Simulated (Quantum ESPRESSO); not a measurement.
# The (110) face of zinc-blende GaP (10-atom slab): surface electronic structure, part 4 of 5

Wanted: the bands by layer, the work function or ionisation potential, and valence spectra of the (110) face of zinc-blende GaP (10-atom slab).

Quantum ESPRESSO 7.5; DFT, PBEsol, plane waves, ultrasoft GBRV pseudopotentials, scalar-relativistic.

So far, gap on the k-mesh (eV): step 3 (self-consistent run) 0.895.

**5. Projected DOS and spectra (continued)**

The intensity has structure finer than the step of the table below, so its rows give means over 1 eV, whole bins alone (the curve runs from -16.5 to 1.41 eV). Peaks (eV: height): P K-beta -6.0: 42.8, -1.6: 99.9; P K-beta, E along x -6.0: 49.9, -1.8: 94.7; P K-beta, E along y -6.0: 44.1, -1.0: 101; P K-beta, E along z -1.5: 111; P L2,3 -9.8: 99.9, -5.9: 14.8.

Shapes are the site's partial DOS without matrix elements, which overweights lines from ligand s bands. The intensity by emission energy less the core level's binding energy, zero at the valence-band maximum; means over each step; 7 of 10 lines; values in % of the unpolarised maximum:

```csv
emission energy less the core level's binding energy (eV),P K-beta,"P K-beta, E along x","P K-beta, E along y","P K-beta, E along z","P L2,3",Ga K-beta valence,"Ga K-beta valence, E along x"
-15,1.46,1.52,1.46,1.39,5.18,4.15,4.55
-14,1.77,1.85,1.78,1.69,5.13,5.62,6.16
-13,1.07,1.10,1.06,1.06,3.44,8.24,9.01
-12,1.93,1.95,1.86,1.97,18.5,15.0,16.3
-11,3.77,3.89,3.70,3.73,48.5,26.9,29.5
-10,4.56,4.81,4.60,4.25,91.9,37.2,41.4
-9,3.28,3.63,3.16,3.05,48.5,31.0,36.0
-8,3.87,4.45,4.07,3.09,4.61,20.3,23.7
-7,14.0,17.2,15.7,9.03,3.11,21.6,24.4
-6,38.7,45.4,39.9,30.7,12.4,30.4,32.4
-5,29.3,32.1,28.5,27.3,11.0,38.6,40.4
-4,36.5,38.6,37.3,33.7,9.18,58.4,61.3
-3,68.3,73.1,63.7,68.2,7.96,87.9,90.6
-2,91.3,90.8,86.2,96.9,6.18,98.1,102
-1,92.7,72.2,98.4,108,7.26,75.7,86.1
0,39.3,25.2,42.1,50.7,2.27,39.1,47.6
```

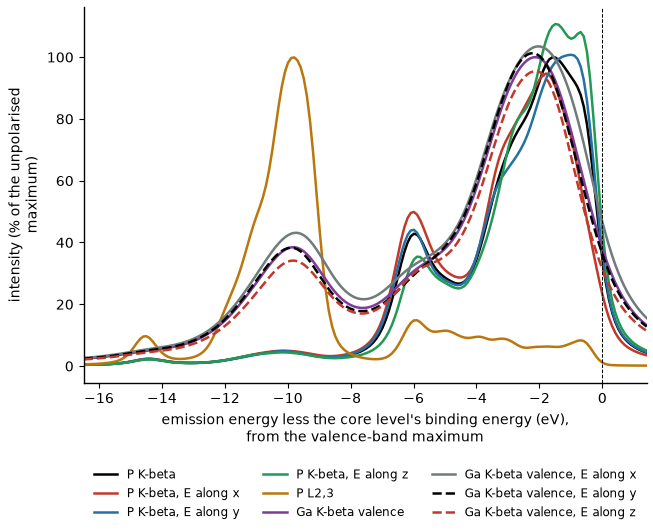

Intensity, plotted against emission energy less the core level's binding energy.

Window up to 4.8 eV. Shell moments, by row:

```csv
element,shell,occupied states an atom,centre of occupied part (eV),rms width of occupied part (eV),centre up to the window's top (eV),rms width up to the window's top (eV)
P,3s,1.484,-9.087,2.908,-7.365,5.05
P,3p,3.61,-2.915,2.369,-1.544,3.356
Ga,4p,1.816,-4.306,3.422,-0.8907,4.615
Ga,3d,9.988,-14.37,0.6926,-14.36,0.8116
Ga,4s,1.057,-6.787,2.841,-2.975,5.337
```

Table of broadened DOS, unweighted empty DOS by E, zero at the valence-band maximum; read off at these points:

```csv
E (eV),"broadened DOS, unweighted empty DOS (states/eV/cell)"
0.000,5.1e-5
0.250,0.00153
0.500,0.0201
0.750,0.101
1.000,0.367
1.250,1.10
1.500,2.25
1.750,3.23
2.000,4.22
2.250,4.61
2.500,4.84
2.750,5.94
3.000,7.07
3.059,7.22
3.250,6.89
3.500,5.76
3.750,5.49
4.000,5.75
4.250,5.83
```

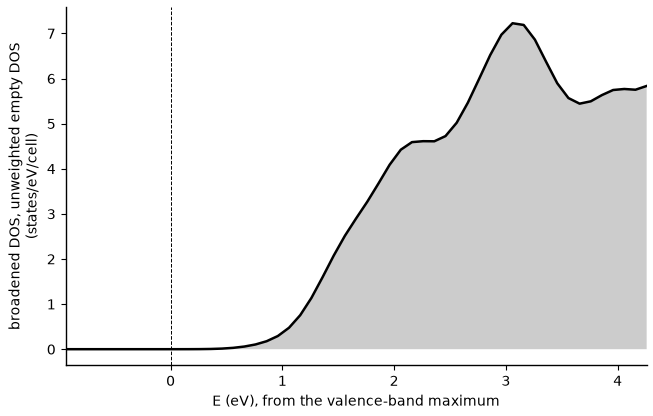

Broadened DOS, unweighted empty DOS, plotted against E.

Recipe: projected DOS times atomic cross section and asymmetry factor (linear light, 54.7° from the polarisation), occupied states only, a Lorentzian width of 0.1 eV growing by 0.03 eV per eV of binding energy, and a resolution of 0.2 eV. Each atom is damped by exp[−depth/(λ cos θ)], θ = 45° from the normal, λ from the universal curve. Curves are cut 10 eV under the photon energy, above any shell that the free atom's threshold puts out of reach, or at the lower edge of the window: 11.2 eV at 21.2 eV, 16.5 eV at 40.8 eV, 16.5 eV at 1486.7 eV, 16.5 eV at 5950 eV and 16.5 eV at 9251.7 eV. Matrix elements of the solid and inelastic losses aren't modelled, nor non-dipole terms, which matter above 3 keV.

How the area divides among the shells (%):

```csv
shell,21.2 eV,40.8 eV,1486.7 eV,5950 eV,9251.7 eV
P 3s,4.5,7.0,6.4,22.3,27.8
P 3p,66.3,11.6,3.3,3.3,2.7
Ga 4p,28.7,1.2,2.2,5.6,5.9
Ga 3d,0.0,78.7,84.5,47.1,31.1
Ga 4s,0.4,1.4,3.5,21.7,32.5
```

Cross sections used, in Mb an electron:

```csv
shell,21.2 eV,40.8 eV,1486.7 eV,5950 eV,9251.7 eV
P 3s,0.075,0.21,7.5e-4,2.4e-5,7.2e-6
P 3p,0.40,0.15,1.6e-4,1.5e-6,2.9e-7
Ga 4p,0.35,0.035,2.1e-4,5.0e-6,1.3e-6
Ga 3d,-,0.40,0.0015,7.6e-6,1.2e-6
Ga 4s,0.0091,0.067,5.8e-4,3.3e-5,1.2e-5
```

**6. Bands by layer**

The bands are solved at chosen points on the fixed potential, and their plane-wave coefficients give each state's share by layer.

The input, bands.in:

```
&control
  calculation = 'bands'
  prefix = 'pes'
  outdir = './tmp'
  pseudo_dir = './pp'
  verbosity = 'high'
/
&system
  ibrav = 0
  nat = 10
  ntyp = 2
  ecutwfc = 40.0
  ecutrho = 200.0
  occupations = 'smearing'
  nbnd = 74
  smearing = 'fd'
  degauss = 0.00147
/
&electrons
  conv_thr = 6e-08
  mixing_beta = 0.3
  electron_maxstep = 120
  mixing_mode = 'local-TF'
  diago_full_acc = .true.
/
ATOMIC_SPECIES
P 30.9738 p_pbesol_v1.5.uspp.F.UPF
Ga 69.7230 ga_pbesol_v1.4.uspp.F.UPF
CELL_PARAMETERS angstrom
 3.854438940 0.000000000 0.000000000
 0.000000000 5.451001510 0.000000000
 0.000000000 0.000000000 22.008877200
ATOMIC_POSITIONS crystal
P 0.500000000 0.271896750 0.682855520
Ga 0.000000000 0.065051740 0.654334170
Ga 0.500000000 0.491415070 0.589877930
P 0.000000000 0.740756080 0.586527230
Ga 0.000000000 0.000000000 0.500000000
P 0.500000000 0.250000000 0.500000000
Ga 0.500000000 0.491415070 0.410122070
P 0.000000000 0.740756080 0.413472770
Ga 0.000000000 0.065051740 0.345665830
P 0.500000000 0.271896750 0.317144480
K_POINTS crystal
48
 0.50000000 0.00000000 0.00000000 1
 0.46428571 0.00000000 0.00000000 1
 0.42857143 0.00000000 0.00000000 1
 0.39285714 0.00000000 0.00000000 1
 0.35714286 0.00000000 0.00000000 1
 0.32142857 0.00000000 0.00000000 1
 ! [... 40 more points ...]
 0.50000000 0.10000000 0.00000000 1
 0.50000000 0.05000000 0.00000000 1
```

Started as:

```sh
$ OMP_NUM_THREADS=1 mpirun -n 4 pw.x -nk 4 -in bands.in > bands.out
```

What it wrote:

```text
[banner, memory and clock lines left out]
Program PWSCF v.7.5 starts

          URL

     Atomic positions and unit cell read from directory:
     ./tmp/pes.save/

     Message from routine setup:
     using ibrav=0 with symmetry is DISCOURAGED, use correct ibrav instead

     G-vector sticks info

     bravais-lattice index     =            0
     lattice parameter (alat)  =       7.2838  a.u.
     unit-cell volume          =    3120.5559 (a.u.)^3
     number of atoms/cell      =           10
     number of atomic types    =            2
     number of electrons       =       120.00
     number of Kohn-Sham states=           74
     kinetic-energy cutoff     =      40.0000  Ry
     charge density cutoff     =     200.0000  Ry
     Exchange-correlation= SLA  PW   PSX  PSC
                           (   1   4  10   8   0   0   0)

     celldm(1)=   7.283834  celldm(2)=   0.000000  celldm(3)=   0.000000
     celldm(4)=   0.000000  celldm(5)=   0.000000  celldm(6)=   0.000000

     crystal axes: (cart. coord. in units of alat)
               a(1) = (   1.000000   0.000000   0.000000 )
               a(2) = (   0.000000   1.414214   0.000000 )
               a(3) = (   0.000000   0.000000   5.710008 )

     reciprocal axes: (cart. coord. in units 2 pi/alat)
               b(1) = (  1.000000  0.000000  0.000000 )
               b(2) = (  0.000000  0.707107  0.000000 )
               b(3) = (  0.000000  0.000000  0.175131 )

     PseudoPot. # 1 for P  read from file:
     ./pp/p_pbesol_v1.5.uspp.F.UPF
     Pseudo is Ultrasoft + core correction, Zval =  5.0
     Generated by new atomic code, or converted to UPF format
     Using radial grid of  903 points,  6 beta functions with:
                l(1) =   0
                l(2) =   0
                l(3) =   1
                l(4) =   1
                l(5) =   2
                l(6) =   2
     Q(r) pseudized with  8 coefficients,  rinner =    1.300   1.300   1.300
                                                       1.300   1.300

     PseudoPot. # 2 for Ga read from file:
     ./pp/ga_pbesol_v1.4.uspp.F.UPF
     Pseudo is Ultrasoft + core correction, Zval = 19.0
     Generated by new atomic code, or converted to UPF format
     Using radial grid of  871 points,  6 beta functions with:
                l(1) =   0
                l(2) =   0
                l(3) =   1
                l(4) =   1
                l(5) =   2
                l(6) =   2
     Q(r) pseudized with  8 coefficients,  rinner =    1.250   1.250   1.250
                                                       1.250   1.250

     atomic species   valence    mass     pseudopotential
     P                 5.00    30.97380     P ( 1.00)
     Ga               19.00    69.72300     Ga( 1.00)

      4 Sym. Ops. (no inversion) found

                                    s                        frac. trans.

      isym =  1     identity

 cryst.   s( 1) = (     1          0          0      )
                  (     0          1          0      )
                  (     0          0          1      )

 cart.    s( 1) = (  1.0000000  0.0000000  0.0000000 )
                  (  0.0000000  1.0000000  0.0000000 )
                  (  0.0000000  0.0000000  1.0000000 )

      isym =  2     180 deg rotation - cart. axis [0,1,0]

 cryst.   s( 2) = (    -1          0          0      )
                  (     0          1          0      )
                  (     0          0         -1      )

 cart.    s( 2) = ( -1.0000000  0.0000000  0.0000000 )
                  (  0.0000000  1.0000000  0.0000000 )
                  (  0.0000000  0.0000000 -1.0000000 )

      isym =  3     inv. 180 deg rotation - cart. axis [0,0,1]

 cryst.   s( 3) = (     1          0          0      )
                  (     0          1          0      )
                  (     0          0         -1      )

 cart.    s( 3) = (  1.0000000  0.0000000  0.0000000 )
                  (  0.0000000  1.0000000  0.0000000 )
                  (  0.0000000  0.0000000 -1.0000000 )

      isym =  4     inv. 180 deg rotation - cart. axis [1,0,0]

 cryst.   s( 4) = (    -1          0          0      )
                  (     0          1          0      )
                  (     0          0          1      )

 cart.    s( 4) = ( -1.0000000  0.0000000  0.0000000 )
                  (  0.0000000  1.0000000  0.0000000 )
                  (  0.0000000  0.0000000  1.0000000 )

   Cartesian axes

     site n.     atom                  positions (alat units)
         1        P      tau(   1) = (   0.5000000   0.3845202   3.8991105  )
         2        Ga     tau(   2) = (   0.0000000   0.0919971   3.7362533  )
         3        Ga     tau(   3) = (   0.5000000   0.6949661   3.3682077  )
         4        P      tau(   4) = (   0.0000000   1.0475876   3.3490752  )
         5        Ga     tau(   5) = (   0.0000000   0.0000000   2.8550040  )
         6        P      tau(   6) = (   0.5000000   0.3535535   2.8550040  )
         7        Ga     tau(   7) = (   0.5000000   0.6949661   2.3418003  )
         8        P      tau(   8) = (   0.0000000   1.0475876   2.3609328  )
         9        Ga     tau(   9) = (   0.0000000   0.0919971   1.9737547  )
        10        P      tau(  10) = (   0.5000000   0.3845202   1.8108975  )

   Crystallographic axes

     site n.     atom                  positions (cryst. coord.)
[...]
7        Ga     tau(   7) = (  0.5000000  0.4914151  0.4101221  )
         8        P      tau(   8) = (  0.0000000  0.7407561  0.4134728  )
         9        Ga     tau(   9) = (  0.0000000  0.0650517  0.3456658  )
        10        P      tau(  10) = (  0.5000000  0.2718968  0.3171445  )

     number of k points=    48  Fermi-Dirac smearing, width (Ry)=  0.0015
                       cart. coord. in units 2pi/alat
        k(    1) = (   0.5000000   0.0000000   0.0000000), wk =   0.0416667
        k(    2) = (   0.4642857   0.0000000   0.0000000), wk =   0.0416667
        k(    3) = (   0.4285714   0.0000000   0.0000000), wk =   0.0416667
        k(    4) = (   0.3928571   0.0000000   0.0000000), wk =   0.0416667
        k(    5) = (   0.3571429   0.0000000   0.0000000), wk =   0.0416667
        k(    6) = (   0.3214286   0.0000000   0.0000000), wk =   0.0416667
        k(    7) = (   0.2857143   0.0000000   0.0000000), wk =   0.0416667
        k(    8) = (   0.2500000   0.0000000   0.0000000), wk =   0.0416667
        k(    9) = (   0.2142857   0.0000000   0.0000000), wk =   0.0416667
        k(   10) = (   0.1785714   0.0000000   0.0000000), wk =   0.0416667
[...]
cryst. coord.
[...]
k(   44) = (   0.5000000   0.2500000   0.0000000), wk =   0.0416667
        k(   45) = (   0.5000000   0.2000000   0.0000000), wk =   0.0416667
        k(   46) = (   0.5000000   0.1500000   0.0000000), wk =   0.0416667
        k(   47) = (   0.5000000   0.1000000   0.0000000), wk =   0.0416667
        k(   48) = (   0.5000000   0.0500000   0.0000000), wk =   0.0416667

     Dense  grid:   149253 G-vectors     FFT dimensions: (  36,  48, 192)

     Smooth grid:   106703 G-vectors     FFT dimensions: (  30,  45, 180)

     Dynamical RAM for                 wfc:      15.05 MB

     Dynamical RAM for     wfc (w. buffer):      15.05 MB

     Dynamical RAM for           str. fact:       4.55 MB

     Dynamical RAM for           local pot:       0.00 MB

     Dynamical RAM for          nlocal pot:      36.61 MB

     Dynamical RAM for                qrad:       2.27 MB

     Dynamical RAM for          rho,v,vnew:      14.43 MB

     Dynamical RAM for           G-vectors:       9.35 MB

     Dynamical RAM for          h,s,v(r/c):       1.00 MB

     Dynamical RAM for          <psi|beta>:       0.20 MB

     Dynamical RAM for                 psi:      30.11 MB

     Dynamical RAM for                hpsi:      30.11 MB

     Dynamical RAM for                spsi:      30.11 MB

     Dynamical RAM for      wfcinit/wfcrot:      30.23 MB

     Dynamical RAM for           addusdens:     110.45 MB

     The potential is recalculated from file :
     ./tmp/pes.save/charge-density

     negative rho (up, down):  6.371E-04 0.000E+00
     Starting wfcs are   80 randomized atomic wfcs

     Band Structure Calculation
     Davidson diagonalization with overlap

     Computing kpt #:     1  of    12 on this pool

     Computing kpt #:     2  of    12 on this pool

     Computing kpt #:     3  of    12 on this pool

     Computing kpt #:     4  of    12 on this pool

     Computing kpt #:     5  of    12 on this pool

     Computing kpt #:     6  of    12 on this pool

     Computing kpt #:     7  of    12 on this pool

     Computing kpt #:     8  of    12 on this pool

     Computing kpt #:     9  of    12 on this pool

     Computing kpt #:    10  of    12 on this pool

     Computing kpt #:    11  of    12 on this pool

     Computing kpt #:    12  of    12 on this pool

     ethr =  5.00E-11,  avg # of iterations = 75.2

     End of band structure calculation

          k = 0.5000 0.0000 0.0000 ( 13322 PWs)   bands (ev):

   -93.7514 -93.7514 -93.6080 -93.6079 -93.5793 -93.5793 -93.5514 -93.5389
   -93.5355 -93.4562 -93.4562 -93.4463 -93.4463 -93.4342 -93.4340 -14.3452
   -14.3370 -14.2877 -14.2859 -14.2593 -14.2454 -14.2442 -14.2114 -14.2097
   -14.2096 -14.1899 -14.1489 -14.1244 -14.1094 -14.1011 -14.0830 -14.0762
   -14.0675 -14.0437 -14.0329 -14.0325 -14.0023 -13.9983 -13.9862 -13.9796
   -10.1771  -9.9343  -9.6338  -9.1277  -8.7997  -6.0366  -5.7590  -5.5077
    -5.3163  -5.1250  -3.3024  -3.0654  -2.6868  -2.2425  -2.1424  -1.6131
    -1.5223  -1.3727  -0.8399  -0.3968   1.1706   1.7377   2.1847   2.7964
     2.9292   3.1666   3.9109   4.2327   4.7351   4.7879   5.2412   6.1684
     6.4788   6.9066

          k = 0.4643 0.0000 0.0000 ( 13304 PWs)   bands (ev):

   -93.7514 -93.7514 -93.6080 -93.6079 -93.5793 -93.5793 -93.5514 -93.5389
[...]
6.5250   6.9479

          k = 0.4286 0.0000 0.0000 ( 13326 PWs)   bands (ev):

[...]
6.5896   6.8179

          k = 0.3929 0.0000 0.0000 ( 13352 PWs)   bands (ev):

[...]
6.6061   6.6236

          k = 0.3571 0.0000 0.0000 ( 13324 PWs)   bands (ev):

[...]
6.4077   6.5220

          k = 0.3214 0.0000 0.0000 ( 13323 PWs)   bands (ev):

[...]
6.2268   6.3570

          k = 0.2857 0.0000 0.0000 ( 13317 PWs)   bands (ev):

[...]
6.1865   6.2348

          k = 0.2500 0.0000 0.0000 ( 13337 PWs)   bands (ev):

[...]
6.0340   6.0364

          k = 0.2143 0.0000 0.0000 ( 13357 PWs)   bands (ev):

[...]
k = 0.1786 0.0000 0.0000 ( 13377 PWs)   bands (ev):

[...]
k = 0.5000 0.1768 0.0000 ( 13312 PWs)   bands (ev):

[...]
6.9133   7.1024

          k = 0.5000 0.1414 0.0000 ( 13306 PWs)   bands (ev):

[...]
6.8870   7.0847

          k = 0.5000 0.1061 0.0000 ( 13300 PWs)   bands (ev):

[...]
6.9135   6.9903

          k = 0.5000 0.0707 0.0000 ( 13322 PWs)   bands (ev):

[...]
6.7314   6.9556

          k = 0.5000 0.0354 0.0000 ( 13290 PWs)   bands (ev):

[...]
-14.0676 -14.0437 -14.0333 -14.0325 -14.0024 -13.9983 -13.9861 -13.9796
   -10.1722  -9.9303  -9.6293  -9.1249  -8.7981  -6.0328  -5.7616  -5.5245
    -5.3624  -5.1551  -3.2494  -3.0622  -2.6601  -2.2600  -2.1957  -1.6177
    -1.4779  -1.3715  -0.8371  -0.3926   1.1949   1.7224   2.2468   2.8066
     2.9584   3.1637   3.8991   4.1837   4.7761   4.8160   5.2306   6.2209
     6.5470   6.9358

     XML data file, pseudopotentials, collected wavefunctions

                                        0.00s GPU  (    1049 calls)
```

It took 7.7 min on 4 MPI ranks of Arm Neoverse V2, shared host.

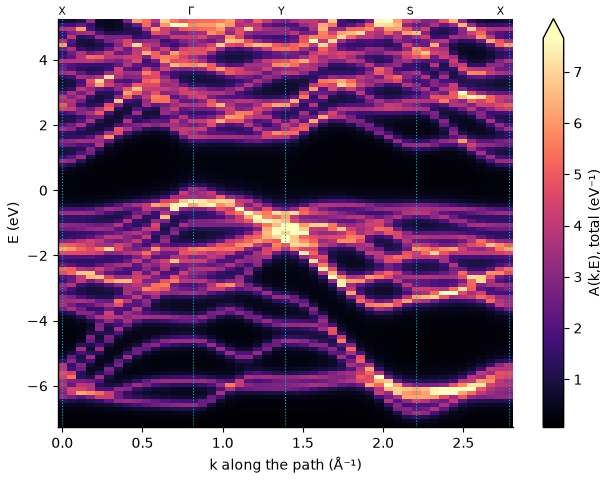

A(k,E), total over k along the path and E. Zero: valence-band maximum.

(Part 4 of 5 ends here.)

[Logs are printed without paths, hosts, clocks, repeated set-up lines and the standing remarks that a program may print on its own settings, such as how far it seeks lower states.]

[Hosts, paths, dates, database ids (printed as entryN), source tags and the programs' standing remarks are cut or masked in the printed files.]

[Maps of the electrostatic potential energy from the unnamed code leave out the sawtooth potential of an applied field or a dipole correction, so their vacuum need not be flat; work functions include it.]
